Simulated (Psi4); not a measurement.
**UBHLYP/cc-pVDZ run of BSiH3ClO (SMILES [SiH3]O[B]Cl)**

Aim: the vertical ionisation energy of BSiH3ClO at UBHLYP/cc-pVDZ, from 2 runs. 

Program for the calculation: Psi4 1.11.

1 further run of the same task is left out (set aside as unsound or not needed).

### 1 The structure to begin with

The species is BSiH3ClO (7 atoms), meant as a doublet with charge 0. As SMILES, `[SiH3]O[B]Cl`. The shape is that of a PBE0-D4/def2-TZVP optimisation. This is one conformer, not always the lowest.

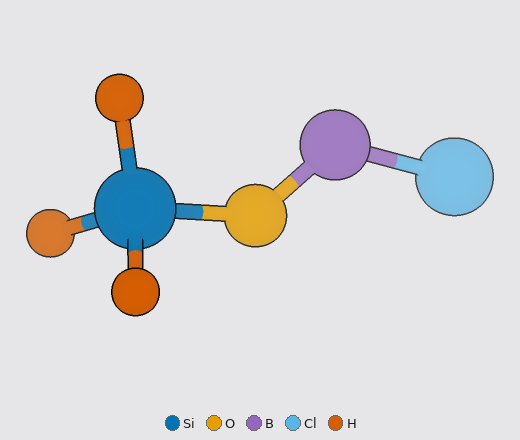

Viewed from a chosen angle; silicon blue, oxygen amber, boron purple, chlorine blue, hydrogen orange.

### 2 Energy and gradient at UBHLYP/cc-pVDZ

run.py reads:

```python
import psi4

psi4.set_memory('2200 MB')
psi4.set_num_threads(1)
psi4.core.set_output_file('psi4.out', False)

geom = psi4.geometry("""
0 2
Si
O 1 1.667081
B 2 1.324393 1 133.86115
Cl 3 1.747065 2 123.47715 1 -179.8049
H 1 1.479746 2 107.12332 3 -121.62942
H 1 1.481626 5 110.93089 2 -119.91879
H 1 1.479782 5 110.62371 6 -123.52434
symmetry c1
no_reorient
no_com
""")

psi4.set_options({
    'reference': 'uks',
    'puream': True,
    'e_convergence': 1e-09,
    'd_convergence': 1e-08,
    'scf_type': 'pk',
    'dft_radial_points': 99,
    'dft_spherical_points': 590,
    'maxiter': 100,
})

e_tot, wfn = psi4.gradient("bhhlyp/cc-pVDZ", return_wfn=True)
psi4.oeprop(wfn, "DIPOLE", "QUADRUPOLE", "WIBERG_LOWDIN_INDICES", title="BHHLYP")
print('gradient / Eh bohr^-1')
print(e_tot.np.round(6))
print(f'energy = {wfn.energy():.10f} Eh')
```

Launch:

```
$ python run.py
```

psi4.out:

```text
[...]
  Running in c1 symmetry.
[...]
  Nuclear repulsion =  174.532044236239756
[...]
  Multiplicity = 2
[...]
  Nalpha       = 24
  Nbeta        = 23
[...]
    Number of basis functions: 79
[...]
   @UKS iter   1:  -851.46574412100608   -4.61696e-01   6.56129e-03 DIIS/ADIIS
[...]
   @UKS iter  13:  -851.57290071144405   -2.38742e-12   4.47929e-09 DIIS
[...]
   @S^2 Observed:                7.525089605E-01
[...]
    Orbital Energies [Eh]
    ---------------------
    Alpha Occupied:
       1A   -102.805057     2A    -67.210782     3A    -19.731336
       4A     -9.884480     5A     -7.534668     6A     -7.529129
       7A     -7.528583     8A     -7.185405     9A     -5.663904
      10A     -3.929202    11A     -3.926219    12A     -3.926141
      13A     -1.193930    14A     -0.952700    15A     -0.704079
      16A     -0.578241    17A     -0.530824    18A     -0.508028
      19A     -0.506034    20A     -0.418449    21A     -0.418326
      22A     -0.393263    23A     -0.388236    24A     -0.258516
    Alpha Virtual:
      25A      0.027433    26A      0.045985    27A      0.098151
[...]
  @UKS Final Energy:  -851.57290071144405
   => Energetics <=
    Nuclear Repulsion Energy =            174.5320442362397557
    One-Electron Energy =               -1521.9810676818920001
    Two-Electron Energy =                 528.2660515290012881
    DFT Exchange-Correlation Energy =     -32.3899287947930006
    Empirical Dispersion Energy =           0.0000000000000000
    VV10 Nonlocal Energy =                  0.0000000000000000
    Total Energy =                       -851.5729007114440492
[...]
  -Total Gradient:
     Atom            X                  Y                   Z
    ------   -----------------  -----------------  -----------------
       1       -0.000063249303    -0.000727948102     0.019079749055
       2        0.000048214180     0.000732921043    -0.018732168612
       3       -0.000028615380     0.001731208766     0.006332361762
       4        0.000016659403    -0.001699022469    -0.006791704897
       5        0.000225917455     0.000137088432     0.000070156087
       6        0.000011020427    -0.000282987187    -0.000007530960
       7       -0.000209601651     0.000116915574     0.000042621497
[...]
 Multipole Moments:
 ------------------------------------------------------------------------------------
     Multipole            Electronic (a.u.)      Nuclear  (a.u.)        Total (a.u.)
 ------------------------------------------------------------------------------------
 L = 1.  Multiply by 2.5417464519 to convert [e a0] to [Debye]
 Dipole X            :         -0.0063021            0.0066740            0.0003719
 Dipole Y            :         -1.7646406            1.8827956            0.1181550
 Dipole Z            :          8.9366577           -9.8182696           -0.8816119
 Magnitude           :                                                    0.8894944
 L = 2.  Multiply by 1.3450342976 to convert [e a0^2] to [Debye ang]
 Quadrupole XX       :        -38.6190578           10.5747820          -28.0442759
 Quadrupole XY       :         -0.0891340            0.0931979            0.0040639
[...]
```

On the terminal:

```text
gradient / Eh bohr^-1
[[-6.3000e-05 -7.2800e-04  1.9080e-02]
 [ 4.8000e-05  7.3300e-04 -1.8732e-02]
 [-2.9000e-05  1.7310e-03  6.3320e-03]
 [ 1.7000e-05 -1.6990e-03 -6.7920e-03]
 [ 2.2600e-04  1.3700e-04  7.0000e-05]
 [ 1.1000e-05 -2.8300e-04 -8.0000e-06]
 [-2.1000e-04  1.1700e-04  4.3000e-05]]
energy = -851.5729007114 Eh
```

Wall time 45 s (1 thread of AMD EPYC 7R43 (Zen 3), shared host); peak memory 1.1 GiB.

### 3 The singlet cation: a single-point energy at BHLYP/cc-pVDZ

input.in reads:

```
memory 2.2 GB

molecule {
  1 1
  Si
  O 1 R2
  B 2 R3 1 A3
  Cl 3 R4 2 A4 1 D4
  H 1 R5 2 A5 3 D5
  H 1 R6 5 A6 2 D6
  H 1 R7 5 A7 6 D7

  R2 = 1.667081
  R3 = 1.324393
  A3 = 133.86115
  R4 = 1.747065
  A4 = 123.47715
  D4 = -179.8049
  R5 = 1.479746
  A5 = 107.12332
  D5 = -121.62942
  R6 = 1.481626
  A6 = 110.93089
  D6 = -119.91879
  R7 = 1.479782
  A7 = 110.62371
  D7 = -123.52434
  symmetry c1
}

set basis cc-pVDZ
set puream true
set e_convergence 1e-09
set d_convergence 1e-08
set scf_type pk
set dft_radial_points 99
set dft_spherical_points 590

result, w = energy('bhhlyp', return_wfn=True)
print_variables()
```

Launch:

```
$ psi4 -i input.in -o input.out -n 1
```

input.out:

```text
[...]
  Running in c1 symmetry.
[...]
  Nuclear repulsion =  174.532044236239756
[...]
  Multiplicity = 1
[...]
  Nalpha       = 23
  Nbeta        = 23
[...]
    Number of basis functions: 79
[...]
   @RKS iter   1:  -851.14374398914299   -1.39695e-01   6.52643e-03 DIIS/ADIIS
[...]
   @RKS iter  12:  -851.26576408074231   -5.00222e-12   3.95231e-09 DIIS
[...]
    Orbital Energies [Eh]
    ---------------------
    Doubly Occupied:
       1A   -103.084967     2A    -67.382551     3A    -20.005137
       4A    -10.160265     5A     -7.811010     6A     -7.804048
       7A     -7.803685     8A     -7.530935     9A     -5.838132
      10A     -4.104582    11A     -4.099465    12A     -4.099115
      13A     -1.452877    14A     -1.210070    15A     -0.943434
      16A     -0.784560    17A     -0.777314    18A     -0.755879
      19A     -0.722938    20A     -0.645666    21A     -0.638103
      22A     -0.585882    23A     -0.575893
[...]
  @RKS Final Energy:  -851.26576408074231
   => Energetics <=
    Nuclear Repulsion Energy =            174.5320442362397557
    One-Electron Energy =               -1510.9088388231484714
    Two-Electron Energy =                 517.3148536359004765
    DFT Exchange-Correlation Energy =     -32.2038231297340332
    Empirical Dispersion Energy =           0.0000000000000000
    VV10 Nonlocal Energy =                  0.0000000000000000
    Total Energy =                       -851.2657640807423149
[...]
 Multipole Moments:
 ------------------------------------------------------------------------------------
     Multipole            Electronic (a.u.)      Nuclear  (a.u.)        Total (a.u.)
 ------------------------------------------------------------------------------------
 L = 1.  Multiply by 2.5417464519 to convert [e a0] to [Debye]
 Dipole X            :         -0.0042177            0.0066740            0.0024563
 Dipole Y            :         -2.7409437            1.8827956           -0.8581481
 Dipole Z            :          9.5544617           -9.8182696           -0.2638079
 Magnitude           :                                                    0.8977855
[...]
```

Run time: 19 s. Hardware: 1 thread of AMD EPYC 7R43 (Zen 3), shared host; peak memory 1.1 GiB.

### 4 Summary of results

Level: UBHLYP/cc-pVDZ.

| quantity | value |
| --- | --- |
| doublet BSiH3ClO: total energy | -851.57290 Eh |
| doublet BSiH3ClO: dipole moment | 2.26 D |
| doublet BSiH3ClO: HOMO energy (highest over α and β) | -7.03 eV |
| doublet BSiH3ClO: LUMO energy (lowest over α and β) | -0.55 eV |
| doublet BSiH3ClO: ⟨S²⟩ | 0.753 |
| doublet BSiH3ClO: largest force on an atom | 0.982 eV/Å |
| singlet cation: total energy | -851.26576 Eh |
| singlet cation: HOMO energy | -15.67 eV |
| singlet cation: LUMO energy | -9.51 eV |
| singlet cation: HOMO–LUMO gap | 6.16 eV |
| vertical ionisation energy (to the singlet cation) | 8.358 eV |

In words: Removing an electron at fixed nuclei costs 8.36 eV (806 kJ/mol). The largest force (doublet BSiH3ClO) is 0.98 eV/Å: the shape isn't a stationary point for this species at this level. Only the singlet of the ionised species was computed; a triplet could lie lower.
